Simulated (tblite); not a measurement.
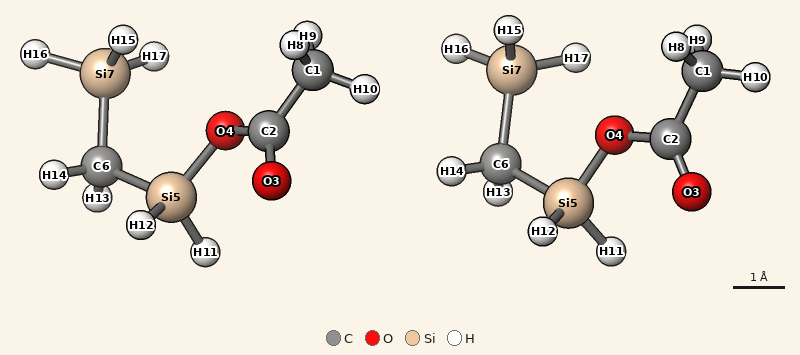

Two geometries of C3H10O2Si2, drawn at one scale. One is the start of a relaxation, the other its converged end. A ball-and-stick model, seen from a free direction.

Theory: GFN2-xTB geometry optimisation, gas phase (tblite 0.8.0). 

Q: Which of the two is the end point?

A: The right one is the relaxed one. Over 93 geometry steps the energy falls by 57.9 kJ/mol. The largest move after the best rigid fit is that of O3, 0.74 Å. By element the largest moves are O 0.74 Å, H 0.65 Å, C 0.26 Å, Si 0.20 Å. Some distances before and after: O4–Si5 1.739 → 1.668 Å, C2–O3 1.268 → 1.202 Å, C2–O4 1.389 → 1.325 Å, C6–Si7 1.866 → 1.905 Å. Bond angles that change, for instance: O4–Si5–C6 109.5° → 100.8°, C6–Si5–H11 106.6° → 113.5°, C6–Si5–H12 108.0° → 113.7°. Among other motions, groups turn about C1–C2 by about 30°, O4–Si5 by about 25°. The run took 0.95 s on 1 thread of Intel(R) Xeon(R) Platinum 8488C, on a shared host.
